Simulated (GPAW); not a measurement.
Core level calculation, with input and output: GaHClF

- system: GaHClF
- method: DELTA-SCF (PBE)/real-space grid, RKS, scalar-relativistic datasets (GPAW 26.7.0)

The geometry comes from this level: PBE0-D4/def2-TZVP. Figures and captions count atoms from 1; the log counts them from 0 in places.

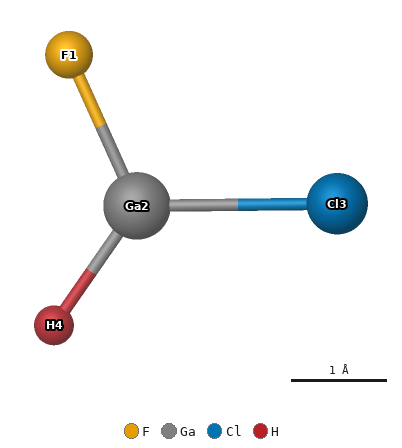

Figure 1. The structure (ball-and-stick view, seen on its broad side; atoms are numbered from 1 in the order of the input). Sticks mark near contacts.

### The input (calc.py)
```python
from ase.io.zmatrix import parse_zmatrix
from gpaw import GPAW, setup_paths
from gpaw.atom.configurations import parameters
from gpaw.atom.generator import Generator

# Geometry
atoms = parse_zmatrix("""
F
Ga 1 1.744141
Cl 2 2.12178 1 113.39105
H 2 1.541059 1 120.81252 3 179.99618
""")
atoms.center(vacuum=5.0)

# GPAW settings
gpaw_calc = GPAW(mode='fd',
                 occupations={'name': 'fermi-dirac', 'width': 0.01},
                 symmetry='off',
                 h=0.2,
                 maxiter=100,
                 xc='PBE',
                 txt='-')
atoms.calc = gpaw_calc
e0 = atoms.get_potential_energy() + gpaw_calc.get_reference_energy()

# Core-hole setup
Generator('F', xcname='PBE', scalarrel=True, corehole=(1, 0, 1.0), nofiles=True, txt=None).run(name='ch1s', **parameters['F'])
setup_paths.insert(0, '.')
gpaw_calc = GPAW(mode='fd',
                 h=0.2,
                 xc='PBE',
                 occupations={'name': 'fermi-dirac', 'width': 0.01},
                 maxiter=100,
                 symmetry='off',
                 setups={0: 'ch1s'},
                 spinpol=True,
                 txt='-')
atoms.calc = gpaw_calc
e1 = atoms.get_potential_energy() + gpaw_calc.get_reference_energy()
be = e1 - e0
print(f'F 1s binding energy     {be:.2f} eV')
```

Command:
```bash
OMP_NUM_THREADS=1 python calc.py
```

### What the program printed
```
__  _  _
 | _ |_)|_||  |
 |__||  | ||/\| - 26.7.0

units:  Angstrom and eV
cores:  1
OpenMP: False

Versions:
  Python: 3.12.14
  ASE:    3.29.0
  Numpy:  2.5.5
  Scipy:  1.18.1
  Libxc:  7.0.0

Input parameters:
  mode=FD(),
  h=0.2,
  maxiter=100,
  occupations=Occupations(name='fermi-dirac', width=0.01),
  symmetry=Symmetry(point_group=False, time_reversal=False),
  xc=XC(name='PBE')

Diagonalizing LCAO Hamiltonian
Converting LCAO to fd mode
         .------------------------------.
        /|                              |
       / |                              |
      /  |                              |
     /   |                              |
    /    |                              |
   /     |                              |
  /      |                              |
 *       |                              |
 |       |               Cl             |
 |       |       F   Ga                 |
 |       |             H                |
 |       .------------------------------.
 |      /                              /
 |     /                              /
 |    /                              /
 |   /                              /
 |  /                              /
 | /                              /
 |/                              /
 *------------------------------*

Atoms  # Å, Bohr magnetons
|   | symbol |        x |        y |        z |    initial magnetic moments |
|---|--------|----------|----------|----------|-----------------------------|
| 0 |      F | 5.000000 | 6.323535 | 5.000000 | ( 0.0000,  0.0000,  0.0000) |
| 1 |     Ga | 6.744141 | 6.323535 | 5.000000 | ( 0.0000,  0.0000,  0.0000) |
| 2 |     Cl | 7.586497 | 8.270940 | 5.000000 | ( 0.0000,  0.0000,  0.0000) |
| 3 |      H | 7.533518 | 5.000000 | 5.000088 | ( 0.0000,  0.0000,  0.0000) |

Unit cell  # Å
| periodic |         x |         y |         z |   lengths |    angles |
|----------|-----------|-----------|-----------|-----------|-----------|
|       no | 12.586497 |  0.000000 |  0.000000 | 12.586497 | 90.000000 |
|       no |  0.000000 | 13.270940 |  0.000000 | 13.270940 | 90.000000 |
|       no |  0.000000 |  0.000000 | 10.000088 | 10.000088 | 90.000000 |

Number of symmetries: 1
Symmetry operations  # r_c * U_cc + t_c -> r_c
|   | kind |            matrix            |
|---|------|------------------------------|
| 0 |  E   |  1, 0, 0,  0, 1, 0,  0, 0, 1 |

BZ-sampling:
  Number of BZ points: 1
  Number of IBZ points: 1

  Monkhorst-Pack size: [1, 1, 1]
  Monkhorst-Pack shift: [0, 0, 0]

K-points  # in reciprocal-cell coordinates
|   |                                coordinates |     weight |
|---|--------------------------------------------|------------|
| 0 | (  0.00000000,   0.00000000,   0.00000000) | 1.00000000 |

Uniform wave function grid shape: (np.int64(63), np.int64(67), np.int64(51))
Spin-components: 1 (collinear spins)
Bands:           13
Projectors:      18
Spin-degeneracy: 2
Datatype:        float64

  Storage: CPU
  Wave functions: 22_388_184 bytes (22_388_184 per core)

Parallelization:
  kpt:    1
  domain: 1
  band:   1

Density:
  Valence electrons: 18.0
  Components: 1
  Grid points: [64 68 52]
  Charge: 0.0  # |e|

Potential:
  Grid points: [64 68 52]

species:
  F:
    name:    Fluorine
    Z:       9.0
    valence: 7
    core:    2
    charge:  0.0  # [|e|]
    file:    F.PBE.gz
    compensation charges:
      type: gauss
      rc: 0.20  # [Å]
      lmax: 2
    cutoffs:
      filter: 1.14  # [Å]
      core: 0.74  # [Å]
    projectors
    | kind |    occ | energy [eV] | rcut [Å] |
    |------|--------|-------------|----------|
    |   2s |  2.000 |     -29.898 |    0.635 |
    |   2p |  5.000 |     -11.110 |    0.635 |
    |    s |        |      -2.687 |    0.635 |
    |    p |        |      16.102 |    0.635 |
    |    d |        |       0.000 |    0.635 |

    Using partial waves for F as LCAO basis

  Ga:
    name:    Gallium
    Z:       31.0
    valence: 3
    core:    28
    charge:  0.0  # [|e|]
    file:    Ga.PBE.gz
    compensation charges:
      type: gauss
      rc: 0.37  # [Å]
      lmax: 2
    cutoffs:
      filter: 2.06  # [Å]
      core: 4.17  # [Å]
    projectors
    | kind |    occ | energy [eV] | rcut [Å] |
    |------|--------|-------------|----------|
    |   4s |  2.000 |      -8.945 |    1.164 |
    |   4p |  1.000 |      -2.580 |    1.164 |
    |    s |        |      18.266 |    1.164 |
    |    p |        |      24.631 |    1.164 |
    |    d |        |       0.000 |    1.164 |

    Using partial waves for Ga as LCAO basis

  Cl:
    name:    Chlorine
    Z:       17.0
    valence: 7
    core:    10
    charge:  0.0  # [|e|]
    file:    Cl.PBE.gz
    compensation charges:
      type: gauss
      rc: 0.25  # [Å]
      lmax: 2
    cutoffs:
      filter: 1.40  # [Å]
      core: 1.49  # [Å]
    projectors
    | kind |    occ | energy [eV] | rcut [Å] |
    |------|--------|-------------|----------|
    |   3s |  2.000 |     -20.689 |    0.794 |
    |   3p |  5.000 |      -8.594 |    0.794 |
    |    s |        |       6.523 |    0.794 |
    |    p |        |      18.617 |    0.794 |
    |    d |        |       0.000 |    0.794 |

    Using partial waves for Cl as LCAO basis

  H:
    name:    Hydrogen
    Z:       1.0
    valence: 1
    core:    0
    charge:  0.0  # [|e|]
    file:    H.PBE.gz
    compensation charges:
      type: gauss
      rc: 0.15  # [Å]
      lmax: 2
    cutoffs:
      filter: 0.85  # [Å]
      core: 0.53  # [Å]
    projectors
    | kind |    occ | energy [eV] | rcut [Å] |
    |------|--------|-------------|----------|
    |   1s |  1.000 |      -6.494 |    0.476 |
    |    s |        |      20.717 |    0.476 |
    |    p |        |       0.000 |    0.476 |

    Using partial waves for H as LCAO basis

Reference energy: -68166.191872  # eV

eigensolver:
  PPCG
  Converge bands: occupied
  niter=2

density mixing:
  MSR1-Mixer
  Pratt-step length: 0.05
  Maximum mixing coefficient: 0.75
  Old densities: 10
  SVD Regularization: 0.005
  Good broyden scale: 1.0
  Trust region scale: 1.0
  Backstep threshold: 4.0
  History deletion threshold: 6.0
  Fourier metric: weight=20.0, sigma=0.015

occupation numbers:
  Fermi-Dirac:
    width: 0.0100  # eV

FastPoissonSolver using
    Stencil: 6*3+1=19 point O(h^6) finite-difference Laplacian
    FFT axes: []
    FST axes: [np.int64(2), np.int64(0), np.int64(1)]

xc functional:
  name: PBE with 2 nearest neighbor stencil
interpolation: tri-quintic # 5. degree polynomial

Initialization done in: 8.125 s

convergence criteria:
- Maximum [total energy] change in last 3 cyles: 0.0005 eV / valence electron
- Maximum integral of absolute [dens]ity change: 0.0001 electrons / valence electron
- Maximum integral of absolute [eigenst]ate change: 4e-08 eV^2 / valence electron
maximum number of iterations: 100

SCF iterations
|iter     |     time |      energy | eigst |  dens |
|---------|----------|-------------|-------|-------|
|iter:   1| 00:00:11 |  -15.327104 | +0.60 |       |
|iter:   2| 00:00:15 |  -15.020375 | -0.40 | -0.86 |
|iter:   3| 00:00:19 |  -13.870499 | +0.12 | -0.90 |
|iter:   4| 00:00:23 |  -13.834898 | -0.69 | -1.34 |
|iter:   5| 00:00:29 |  -13.827584 | -1.63 | -1.70 |
|iter:   6| 00:00:34 |  -13.827578c| -2.41 | -2.14 |
|iter:   7| 00:00:38 |  -13.827661c| -3.43 | -2.79 |
|iter:   8| 00:00:42 |  -13.827672c| -4.21 | -3.27 |
|iter:   9| 00:00:46 |  -13.827673c| -5.02 | -3.94 |
|iter:  10| 00:00:50 |  -13.827673c| -5.62 | -4.46c|
|iter:  11| 00:00:54 |  -13.827673c| -6.31 | -4.80c|
|iter:  12| 00:00:58 |  -13.827673c| -6.94 | -5.47c|
|iter:  13| 00:01:02 |  -13.827673c| -7.60c| -5.78c|

Converged in 13 steps
SCF loop duration: 53.775 s (4.137 s/step)
Energy contributions relative to reference atoms: (reference = -68166.191872)

Energy contributions:
  Kinetic:          32.457154
  Coulomb:         -31.777682
  Zero:              0.606090
  External:          0.000000
  Xc:              -15.113236
  Entropy:          -0.000000
  Spinorbit:         0.000000
  ----------------------------
  Free energy:     -13.827673
  Extrapolated:    -13.827673

dipole moment: (0.325297, -0.315925, -0.000014)  # |e|*Ang

Fermi level: -5.479
Eigenvalues  # (at kpt = [0.000, 0.000, 0.000])
| band index |      eig [eV] | occ [0-2] |
|------------|---------------|-----------|
|          0 |       -28.224 |     2.000 |
|          1 |       -20.544 |     2.000 |
|          2 |       -12.331 |     2.000 |
|          3 |        -9.951 |     2.000 |
|          4 |        -9.799 |     2.000 |
|          5 |        -9.412 |     2.000 |
|          6 |        -8.589 |     2.000 |
|          7 |        -8.254 |     2.000 |
|          8 |        -7.967 |     2.000 |
|          9 |        -2.371 |     0.000 |
|         10 |        -2.091 |     0.000 |
|         11 |        -0.287 |     0.000 |
|         12 |         0.063 |     0.000 |

Gap: 5.596 eV
Transition (v -> c):
  (s=0, k=0, n=8, [0.00, 0.00, 0.00]) -> (s=0, k=0, n=9, [0.00, 0.00, 0.00])
No difference between direct/indirect transitions
vacuum-level: 0.000  # V
  __  _  _
 | _ |_)|_||  |
 |__||  | ||/\| - 26.7.0

units:  Angstrom and eV
cores:  1
OpenMP: False

Versions:
  Python: 3.12.14
  ASE:    3.29.0
  Numpy:  2.5.5
  Scipy:  1.18.1
  Libxc:  7.0.0

Input parameters:
  mode=FD(),
  h=0.2,
  maxiter=100,
  occupations=Occupations(name='fermi-dirac', width=0.01),
  setups={0: 'ch1s'},
  spinpol=True,
  symmetry=Symmetry(point_group=False, time_reversal=False),
  xc=XC(name='PBE')

Diagonalizing LCAO Hamiltonian
Converting LCAO to fd mode
         .------------------------------.
        /|                              |
       / |                              |
      /  |                              |
     /   |                              |
    /    |                              |
   /     |                              |
  /      |                              |
 *       |                              |
 |       |               Cl             |
 |       |       F   Ga                 |
 |       |             H                |
 |       .------------------------------.
 |      /                              /
 |     /                              /
 |    /                              /
 |   /                              /
 |  /                              /
 | /                              /
 |/                              /
 *------------------------------*

Atoms  # Å, Bohr magnetons
|   | symbol |        x |        y |        z |    initial magnetic moments |
|---|--------|----------|----------|----------|-----------------------------|
| 0 |      F | 5.000000 | 6.323535 | 5.000000 | ( 0.0000,  0.0000,  0.0000) |
| 1 |     Ga | 6.744141 | 6.323535 | 5.000000 | ( 0.0000,  0.0000,  0.0000) |
| 2 |     Cl | 7.586497 | 8.270940 | 5.000000 | ( 0.0000,  0.0000,  0.0000) |
| 3 |      H | 7.533518 | 5.000000 | 5.000088 | ( 0.0000,  0.0000,  0.0000) |

Unit cell  # Å
| periodic |         x |         y |         z |   lengths |    angles |
|----------|-----------|-----------|-----------|-----------|-----------|
|       no | 12.586497 |  0.000000 |  0.000000 | 12.586497 | 90.000000 |
|       no |  0.000000 | 13.270940 |  0.000000 | 13.270940 | 90.000000 |
|       no |  0.000000 |  0.000000 | 10.000088 | 10.000088 | 90.000000 |

Number of symmetries: 1
Symmetry operations  # r_c * U_cc + t_c -> r_c
|   | kind |            matrix            |
|---|------|------------------------------|
| 0 |  E   |  1, 0, 0,  0, 1, 0,  0, 0, 1 |

BZ-sampling:
  Number of BZ points: 1
  Number of IBZ points: 1

  Monkhorst-Pack size: [1, 1, 1]
  Monkhorst-Pack shift: [0, 0, 0]

K-points  # in reciprocal-cell coordinates
|   |                                coordinates |     weight |
|---|--------------------------------------------|------------|
| 0 | (  0.00000000,   0.00000000,   0.00000000) | 1.00000000 |

Uniform wave function grid shape: (np.int64(63), np.int64(67), np.int64(51))
Spin-components: 2 (collinear spins)
Bands:           13
Projectors:      18
Spin-degeneracy: 1
Datatype:        float64

  Storage: CPU
  Wave functions: 44_776_368 bytes (44_776_368 per core)

Parallelization:
  kpt:    1
  domain: 1
  band:   1

Density:
  Valence electrons: 19.0
  Components: 2
  Grid points: [64 68 52]
  Charge: 1.0  # |e|

Potential:
  Grid points: [64 68 52]

species:
  F:  # (1.0 core hole)
    name:    Fluorine
    Z:       9.0
    valence: 7
    core:    1.0
    charge:  1.0  # [|e|]
    file:    F.ch1s.PBE
    compensation charges:
      type: gauss
      rc: 0.20  # [Å]
      lmax: 2
    cutoffs:
      filter: 1.14  # [Å]
      core: 0.67  # [Å]
    projectors
    | kind |    occ | energy [eV] | rcut [Å] |
    |------|--------|-------------|----------|
    |   2s |  2.000 |     -51.502 |    0.635 |
    |   2p |  5.000 |     -32.855 |    0.635 |
    |    s |        |     -24.291 |    0.635 |
    |    p |        |      -5.644 |    0.635 |
    |    d |        |       0.000 |    0.635 |

    Using partial waves for F as LCAO basis

  Ga:
    name:    Gallium
    Z:       31.0
    valence: 3
    core:    28
    charge:  0.0  # [|e|]
    file:    Ga.PBE.gz
    compensation charges:
      type: gauss
      rc: 0.37  # [Å]
      lmax: 2
    cutoffs:
      filter: 2.06  # [Å]
      core: 4.17  # [Å]
    projectors
    | kind |    occ | energy [eV] | rcut [Å] |
    |------|--------|-------------|----------|
    |   4s |  2.000 |      -8.945 |    1.164 |
    |   4p |  1.000 |      -2.580 |    1.164 |
    |    s |        |      18.266 |    1.164 |
    |    p |        |      24.631 |    1.164 |
    |    d |        |       0.000 |    1.164 |

    Using partial waves for Ga as LCAO basis

  Cl:
    name:    Chlorine
    Z:       17.0
    valence: 7
    core:    10
    charge:  0.0  # [|e|]
    file:    Cl.PBE.gz
    compensation charges:
      type: gauss
      rc: 0.25  # [Å]
      lmax: 2
    cutoffs:
      filter: 1.40  # [Å]
      core: 1.49  # [Å]
    projectors
    | kind |    occ | energy [eV] | rcut [Å] |
    |------|--------|-------------|----------|
    |   3s |  2.000 |     -20.689 |    0.794 |
    |   3p |  5.000 |      -8.594 |    0.794 |
    |    s |        |       6.523 |    0.794 |
    |    p |        |      18.617 |    0.794 |
    |    d |        |       0.000 |    0.794 |

    Using partial waves for Cl as LCAO basis

  H:
    name:    Hydrogen
    Z:       1.0
    valence: 1
    core:    0
    charge:  0.0  # [|e|]
    file:    H.PBE.gz
    compensation charges:
      type: gauss
      rc: 0.15  # [Å]
      lmax: 2
    cutoffs:
      filter: 0.85  # [Å]
      core: 0.53  # [Å]
    projectors
    | kind |    occ | energy [eV] | rcut [Å] |
    |------|--------|-------------|----------|
    |   1s |  1.000 |      -6.494 |    0.476 |
    |    s |        |      20.717 |    0.476 |
    |    p |        |       0.000 |    0.476 |

    Using partial waves for H as LCAO basis

Reference energy: -67458.147061  # eV

eigensolver:
  PPCG
  Converge bands: occupied
  niter=2

density mixing:
  MSR1-Mixer
  Pratt-step length: 0.05
  Maximum mixing coefficient: 0.75
  Old densities: 10
  SVD Regularization: 0.005
  Good broyden scale: 1.0
  Trust region scale: 1.0
  Backstep threshold: 4.0
  History deletion threshold: 6.0
  Fourier metric: weight=20.0, sigma=0.015

occupation numbers:
  Fermi-Dirac:
    width: 0.0100  # eV

FastPoissonSolver using
    Stencil: 6*3+1=19 point O(h^6) finite-difference Laplacian
    FFT axes: []
    FST axes: [np.int64(2), np.int64(0), np.int64(1)]

xc functional:
  name: PBE with 2 nearest neighbor stencil
interpolation: tri-quintic # 5. degree polynomial

Initialization done in: 10.678 s

convergence criteria:
- Maximum [total energy] change in last 3 cyles: 0.0005 eV / valence electron
- Maximum integral of absolute [dens]ity change: 0.0001 electrons / valence electron
- Maximum integral of absolute [eigenst]ate change: 4e-08 eV^2 / valence electron
maximum number of iterations: 100

SCF iterations
|iter     |     time |      energy | eigst |  dens |  magmom |
|---------|----------|-------------|-------|-------|---------|
|iter:   1| 00:01:19 |  -36.677059 | +0.62 |       |  +0.0000|
|iter:   2| 00:01:27 |  -35.704420 | -0.30 | -0.79 |  +0.0000|
|iter:   3| 00:01:35 |  -32.032628 | +0.35 | -0.83 |  +0.0000|
|iter:   4| 00:01:43 |  -31.748722 | -0.35 | -1.23 |  +0.0000|
|iter:   5| 00:01:52 |  -31.729456 | -1.39 | -1.56 |  +0.0000|
|iter:   6| 00:02:00 |  -31.726460 | -2.10 | -1.92 |  -0.0000|
|iter:   7| 00:02:08 |  -31.726498c| -3.01 | -2.56 |  -0.0000|
|iter:   8| 00:02:18 |  -31.726548c| -3.92 | -3.07 |  -0.0000|
|iter:   9| 00:02:27 |  -31.726557c| -4.73 | -3.55 |  +0.0000|
|iter:  10| 00:02:34 |  -31.726558c| -5.39 | -4.15c|  +0.0000|
|iter:  11| 00:02:42 |  -31.726557c| -6.00 | -4.43c|  +0.0000|
|iter:  12| 00:02:51 |  -31.726557c| -6.78 | -4.90c|  +0.0000|
|iter:  13| 00:02:59 |  -31.726557c| -7.51c| -5.37c|  +0.0000|

Converged in 13 steps
SCF loop duration: 105.373 s (8.106 s/step)
Energy contributions relative to reference atoms: (reference = -67458.147061)

Energy contributions:
  Kinetic:          40.752146
  Coulomb:         -44.267867
  Zero:              0.556751
  External:          0.000000
  Xc:              -28.767587
  Entropy:          -0.000000
  Spinorbit:         0.000000
  ----------------------------
  Free energy:     -31.726557
  Extrapolated:    -31.726557

dipole moment: (6.251385, 6.250544, 4.999993)  # |e|*Ang

Total magnetic moment: (0.000000, 0.000000, 0.000000)

Local magnetic moments
|        x |        y |         z |
|----------|----------|-----------|
| 0.000000 | 0.000000 | -0.077832 |  # F    0
| 0.000000 | 0.000000 |  0.007620 |  # Ga   1
| 0.000000 | 0.000000 |  0.002863 |  # Cl   2
| 0.000000 | 0.000000 |  0.002083 |  # H    3

Fermi level: -11.036
Eigenvalues  # (at kpt = [0.000, 0.000, 0.000])
| band index |      eig [eV] | occ [0-1] |      eig [eV] | occ [0-1] |
|------------|---------------|-----------|---------------|-----------|
|          0 |       -42.334 |     1.000 |       -44.080 |     1.000 |
|          1 |       -26.136 |     1.000 |       -26.274 |     1.000 |
|          2 |       -24.754 |     1.000 |       -25.742 |     1.000 |
|          3 |       -23.741 |     1.000 |       -24.921 |     1.000 |
|          4 |       -23.707 |     1.000 |       -24.874 |     1.000 |
|          5 |       -17.383 |     1.000 |       -17.440 |     1.000 |
|          6 |       -14.976 |     1.000 |       -14.974 |     1.000 |
|          7 |       -13.667 |     1.000 |       -13.666 |     1.000 |
|          8 |       -13.470 |     1.000 |       -13.475 |     1.000 |
|          9 |        -8.973 |     0.000 |        -9.106 |     0.000 |
|         10 |        -8.576 |     0.000 |        -8.608 |     0.000 |
|         11 |        -5.842 |     0.000 |        -5.873 |     0.000 |
|         12 |        -4.403 |     0.000 |        -4.422 |     0.000 |

Gap: 4.364 eV
Transition (v -> c):
  (s=0, k=0, n=8, [0.00, 0.00, 0.00]) -> (s=1, k=0, n=9, [0.00, 0.00, 0.00])
No difference between direct/indirect transitions
vacuum-level: 0.000  # V
F 1s binding energy     690.15 eV
```

### Key numbers

- outcome: converged
- hardware: 1 thread of AMD EPYC (Zen 3), 189 GiB of memory available, shared host
- wall time: 3 min
- peak memory: 1.1 GiB
